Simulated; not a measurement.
```yaml
crystal:
  lattice:
    - [6.17634, 0.00000, 0.00000]
    - [0.00000, 6.17634, 0.00000]
    - [0.00000, 0.00000, 6.17634]
  atoms:
    - { symbol: Cd, position: [0.50000, 0.50000, 0.50000] }
    - { symbol: Fe, position: [0.00000, 0.00000, 0.00000] }
    - { symbol: C, position: [0.18642, 0.18642, 0.18642] }
    - { symbol: C, position: [0.18642, 0.81358, 0.81358] }
    - { symbol: C, position: [0.81358, 0.18642, 0.81358] }
    - { symbol: C, position: [0.81358, 0.81358, 0.18642] }
    - { symbol: N, position: [0.29559, 0.29559, 0.29559] }
    - { symbol: N, position: [0.29559, 0.70441, 0.70441] }
    - { symbol: N, position: [0.70441, 0.29559, 0.70441] }
    - { symbol: N, position: [0.70441, 0.70441, 0.29559] }
```

Space group P-43m; a structure generated by program, which may or may not match a known phase; spin-polarised.

Method: DFT PBE, scalar-relativistic, plane waves, PAW.

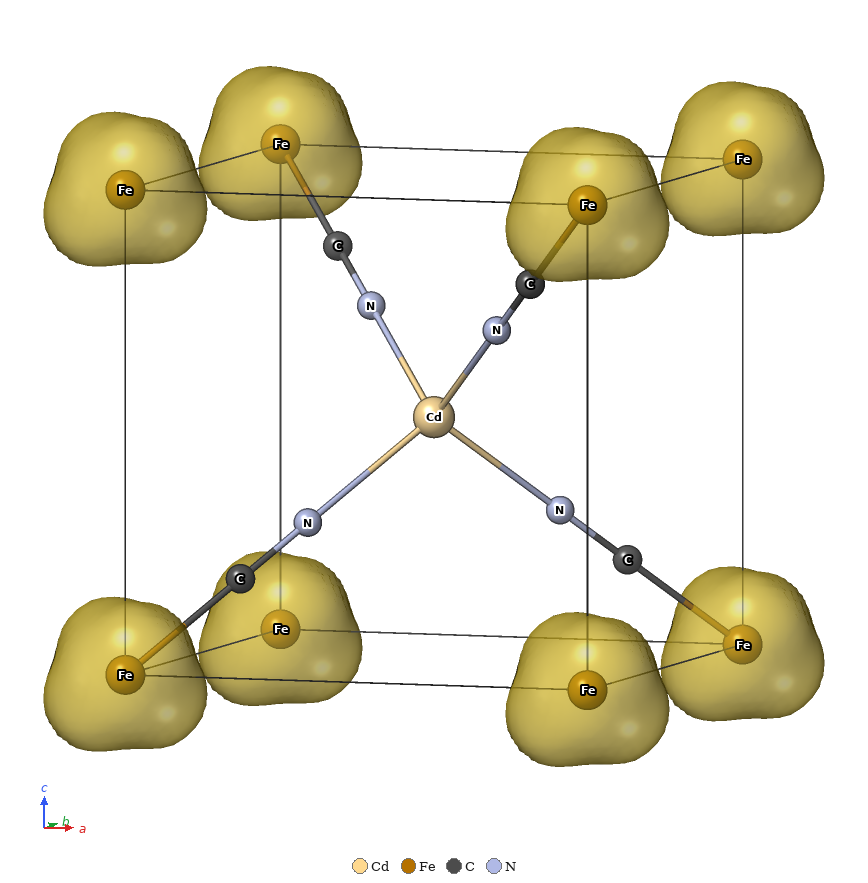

CdFeC4N4. Isosurfaces of the spin density (up minus down) at +0.1 (yellow) and −0.1 e/Å³ (cyan), seen at an oblique angle. Sticks mark near contacts.

The density is the valence pseudo-density of a PAW calculation; it isn't the true density close to the nuclei.

**Where is the spin, and how is it ordered?**

The largest spin moments sit on Fe: +2.9 μB in one cell of 10 atoms: parallel main moments, as the calculation's own cell holds one site of this kind. The cell of the calculation (10 atoms) carries 4.0 μB of net spin moment. Only one sign reaches the isovalue.

Cost: the PBE cell relaxation behind this (10 atoms in its input) took 3.1 min of wall time on one thread of Intel Xeon Platinum 8259CL (Skylake/Cascade Lake), with a peak memory of 0.79 GiB. Command: `dft run input.yaml --threads 1 --pin off --max-ram 2560MiB --backend cpu --events-out ev --progress --plain --runs-dir out`. The host was shared with other jobs. The program was a development build.
